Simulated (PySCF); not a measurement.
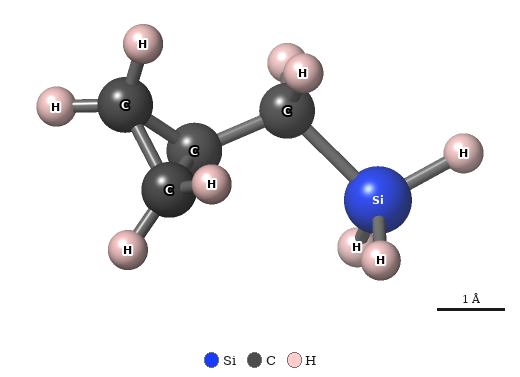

The structure as given in the input (ball-and-stick view, seen at a tilt). Bond lengths as drawn: C–C 1.47 to 1.52 Å, C–H 1.07 to 1.10 Å, C–Si 1.94 Å and H–Si 1.44 to 1.47 Å.

Geometry relaxation of C4H10Si

C4H10Si, SMILES [SiH3]CC1CC1, computed with PBE0-D3(BJ)/def2-SVP geometry optimisation, gas phase (PySCF 2.14.0).

### Input file
```
{"job": {"xc": "PBE0", "basis": "def2-SVP", "d3": "d3bj", "grid": 1, "shake": 0.01, "kind": "geom"}, "charge": 0, "multiplicity": 1}
Si     2.202740    -0.235530     0.359630
C      0.667270     0.604440    -0.468780
C     -0.557560    -0.294080    -0.483160
C     -1.364630    -0.394060     0.742640
C     -1.920940     0.286210    -0.491230
H      3.304460     0.730820     0.312470
H      2.540590    -1.433630    -0.372970
H      1.880590    -0.537260     1.740290
H      0.915100     0.893140    -1.475720
H      0.422050     1.532910     0.065060
H     -0.403940    -1.204900    -1.037120
H     -1.807350    -1.355760     1.019020
H     -1.169590     0.225390     1.588790
H     -2.705550    -0.192710    -1.051150
H     -2.018590     1.357640    -0.455010
```

The first line tells a small driver script what to run in PySCF; the rest is the geometry in Å.

Launch command:
```bash
OMP_NUM_THREADS=1 python <driver script> task.json out
```

### The program's output
```
step   0  E = -447.38369325  max force = 0.026390
step   1  E = -447.38992505  max force = 0.005078
step   2  E = -447.39009542  max force = 0.001407
step   3  E = -447.39011264  max force = 0.000529
step   4  E = -447.39011714  max force = 0.000348
optimisation converged
```

### Trajectory as extended XYZ (Å, eV, eV/Å), 5 frames, from step=0 to step=4
```
15
Properties=species:S:1:pos:R:3:forces:R:3 step=0 energy=-12173.93038
Si    2.2027   -0.2355    0.3596   -1.2460   1.3134  -0.7014
C     0.6673    0.6044   -0.4688    0.0184  -0.7613   0.8367
C    -0.5576   -0.2941   -0.4832    1.2278   0.6843   0.0062
C    -1.3646   -0.3941    0.7426   -1.3570  -0.7757  -0.3471
C    -1.9209    0.2862   -0.4912    0.0762  -0.2071   0.4773
H     3.3045    0.7308    0.3125    0.5476   0.2498   0.0207
H     2.5406   -1.4336   -0.3730    0.2986  -0.8652  -0.4359
H     1.8806   -0.5373    1.7403   -0.1119  -0.2843   0.8497
H     0.9151    0.8931   -1.4757    0.3391   0.2775  -0.8921
H     0.4220    1.5329    0.0651    0.1015   0.1337   0.1515
H    -0.4039   -1.2049   -1.0371   -0.0489  -0.6280  -0.3617
H    -1.8074   -1.3558    1.0190    0.0662  -0.0401  -0.0401
H    -1.1696    0.2254    1.5888    0.4602   0.6384   0.7384
H    -2.7056   -0.1927   -1.0512   -0.4084  -0.3955  -0.2998
H    -2.0186    1.3576   -0.4550    0.0366   0.6602  -0.0023
15
Properties=species:S:1:pos:R:3:forces:R:3 step=1 energy=-12174.09995
Si    2.3662    0.1787    0.2355   -0.1531  -0.1607  -0.0568
C     0.8107    0.8833   -0.5897    0.1670   0.1766  -0.1011
C    -0.3654   -0.0615   -0.5791   -0.0127  -0.2171  -0.0694
C    -1.2308   -0.1942    0.6395    0.0361   0.2611   0.1076
C    -1.7714    0.4621   -0.5986   -0.0442   0.0667   0.0302
H     3.5102    1.1403    0.1829   -0.0273   0.0374  -0.0213
H     2.7753   -1.0819   -0.4699    0.0068   0.0601   0.0548
H     2.0885   -0.1553    1.6697    0.0197   0.0206  -0.0424
H     1.0621    1.1809   -1.6288   -0.0302  -0.0621   0.1602
H     0.5414    1.8197   -0.0688    0.0190  -0.0108   0.0046
H    -0.2059   -0.9967   -1.1339    0.0177   0.0904   0.0242
H    -1.6041   -1.1805    0.9129   -0.0371  -0.1162   0.0254
H    -1.0077    0.4525    1.4986    0.0027  -0.0924  -0.0915
H    -2.5347   -0.0638   -1.1797    0.0561  -0.0101  -0.0202
H    -1.8948    1.5503   -0.5808   -0.0205  -0.0436  -0.0043
15
Properties=species:S:1:pos:R:3:forces:R:3 step=2 energy=-12174.10459
Si    2.3547    0.1702    0.2324   -0.0157  -0.0508  -0.0041
C     0.8129    0.8886   -0.5882    0.0226   0.0723  -0.0235
C    -0.3632   -0.0582   -0.5784   -0.0229  -0.0366  -0.0164
C    -1.2273   -0.1895    0.6419   -0.0216   0.0047  -0.0009
C    -1.7712    0.4615   -0.5977   -0.0014   0.0223   0.0300
H     3.4929    1.1388    0.1730    0.0030   0.0141  -0.0042
H     2.7681   -1.0885   -0.4657    0.0047   0.0064   0.0120
H     2.0809   -0.1570    1.6661    0.0067   0.0052   0.0001
H     1.0662    1.1834   -1.6224   -0.0027  -0.0132   0.0142
H     0.5500    1.8250   -0.0649    0.0050  -0.0136   0.0097
H    -0.1997   -0.9895   -1.1338    0.0127   0.0127  -0.0047
H    -1.5947   -1.1822    0.9153   -0.0073   0.0101   0.0080
H    -1.0022    0.4541    1.4984    0.0133  -0.0129  -0.0091
H    -2.5252   -0.0705   -1.1841    0.0140  -0.0174  -0.0018
H    -1.9026    1.5477   -0.5820   -0.0103  -0.0033  -0.0093
15
Properties=species:S:1:pos:R:3:forces:R:3 step=3 energy=-12174.10506
Si    2.3532    0.1664    0.2316    0.0049  -0.0003   0.0009
C     0.8136    0.8915   -0.5876   -0.0111   0.0046   0.0025
C    -0.3636   -0.0561   -0.5793   -0.0092  -0.0089  -0.0017
C    -1.2272   -0.1884    0.6419   -0.0157  -0.0156  -0.0157
C    -1.7728    0.4608   -0.5976    0.0112   0.0272   0.0180
H     3.4905    1.1371    0.1698    0.0017  -0.0005  -0.0003
H     2.7680   -1.0922   -0.4637   -0.0006  -0.0037  -0.0004
H     2.0822   -0.1582    1.6662    0.0005   0.0026   0.0036
H     1.0671    1.1864   -1.6208    0.0027   0.0003  -0.0092
H     0.5532    1.8264   -0.0610    0.0004  -0.0060   0.0093
H    -0.1978   -0.9856   -1.1363    0.0070  -0.0024  -0.0070
H    -1.5961   -1.1799    0.9178    0.0035   0.0058   0.0001
H    -0.9991    0.4545    1.4972    0.0084   0.0075   0.0056
H    -2.5235   -0.0754   -1.1842    0.0060  -0.0128   0.0018
H    -1.9079    1.5464   -0.5843   -0.0098   0.0021  -0.0075
15
Properties=species:S:1:pos:R:3:forces:R:3 step=4 energy=-12174.10518
Si    2.3526    0.1648    0.2314    0.0060   0.0106   0.0008
C     0.8135    0.8925   -0.5871   -0.0085  -0.0109   0.0025
C    -0.3640   -0.0551   -0.5801    0.0002  -0.0005  -0.0001
C    -1.2269   -0.1875    0.6415   -0.0061  -0.0141  -0.0072
C    -1.7735    0.4613   -0.5973    0.0094   0.0179   0.0054
H     3.4906    1.1348    0.1682    0.0007  -0.0040  -0.0002
H     2.7662   -1.0949   -0.4626   -0.0023  -0.0038  -0.0017
H     2.0827   -0.1577    1.6668   -0.0009   0.0016   0.0018
H     1.0671    1.1882   -1.6201    0.0027   0.0054  -0.0044
H     0.5542    1.8261   -0.0578   -0.0011  -0.0014   0.0043
H    -0.1972   -0.9837   -1.1384    0.0004  -0.0013  -0.0027
H    -1.5951   -1.1789    0.9181   -0.0002   0.0023   0.0017
H    -0.9967    0.4553    1.4966    0.0036   0.0048   0.0016
H    -2.5224   -0.0780   -1.1835    0.0010  -0.0062   0.0027
H    -1.9115    1.5466   -0.5856   -0.0050  -0.0004  -0.0044
```

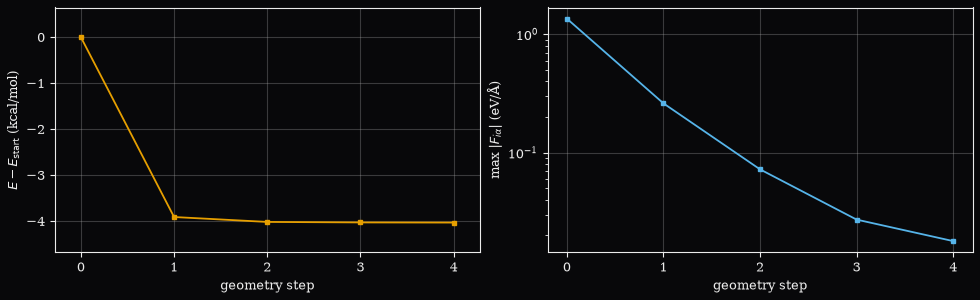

Progress of the relaxation, step by step (steps are counted from 0).

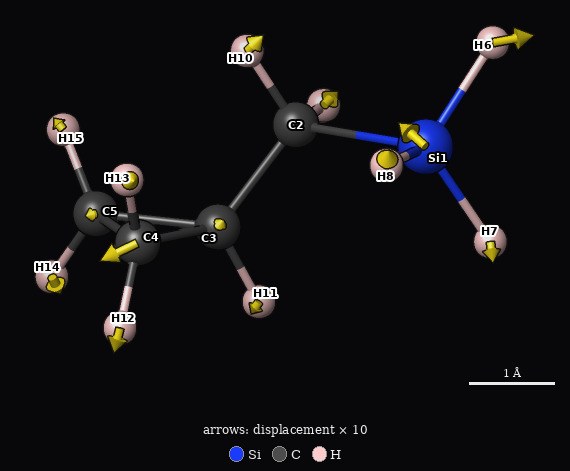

The starting structure with the displacements as yellow arrows, magnified 10 times (ball-and-stick view, seen at a tilt). The two geometries are laid on each other by the best rigid fit. Over 4 geometry steps the energy falls by 4.03 kcal/mol. Largest force component: 1.4 eV/Å at the start, 0.018 eV/Å at the end. The largest move after the best rigid fit is that of H6, 0.053 Å. Largest moves by element: H 0.053 Å, Si 0.052 Å, C 0.052 Å. Among the contacts that change: Si1–H7 1.444 → 1.497 Å, Si1–C2 1.936 → 1.889 Å, Si1–H8 1.449 → 1.496 Å, C3–C4 1.471 → 1.501 Å. Among the angles that change: C3–C4–H13 121.4° → 117.6°, C2–Si1–H6 107.2° → 110.6°, H6–Si1–H7 110.8° → 108.4°. (Atoms are counted from 1 in the order of the input.)

### Key numbers

| quantity | value |
| --- | --- |
| outcome | converged |
| total energy | −447.390117 hartree |
| dipole moment | 0.79 D |
| point group | C1 |
| hardware | 1 CPU thread, shared host |
| wall time | 46 s |
| peak memory | 0.49 GiB |

Hardware: one thread of Arm Neoverse N1. The machine was shared with other jobs.
